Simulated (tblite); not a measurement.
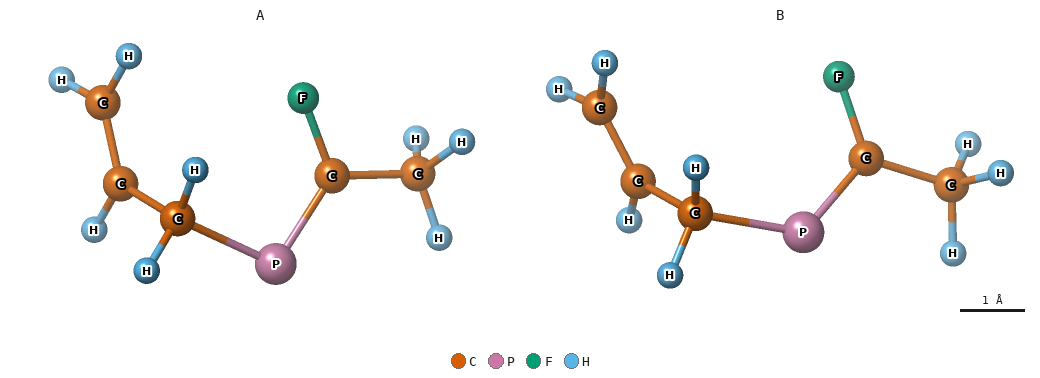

Two geometries of C5H8FP, drawn at one scale. One is the start of a relaxation, the other its converged end. The picture is a ball-and-stick view, seen at a tilt.

These are results of GFN2-xTB geometry optimisation, gas phase (tblite 0.8.0), not measurements. 

> Which of the two is the end point?

Structure A is the relaxed one. Over 81 geometry steps the energy falls by 0.727 eV. An H atom moves most after the best rigid fit: 0.79 Å. By element the largest moves are H 0.79 Å, F 0.71 Å, P 0.54 Å, C 0.42 Å. Some distances before and after: C–H 1.132 → 1.091 Å, C–P 1.646 → 1.681 Å, C–P 1.854 → 1.880 Å, C–H 1.061 → 1.083 Å. Among the angles between lasting bonds that change: C–P–C 124.7° → 100.9°, C–C–F 122.2° → 112.9°, P–C–C 117.5° → 124.7°. Groups turn about C–C by about 30°. The run took 0.36 s on 1 thread of Arm Neoverse V2 (shared host).
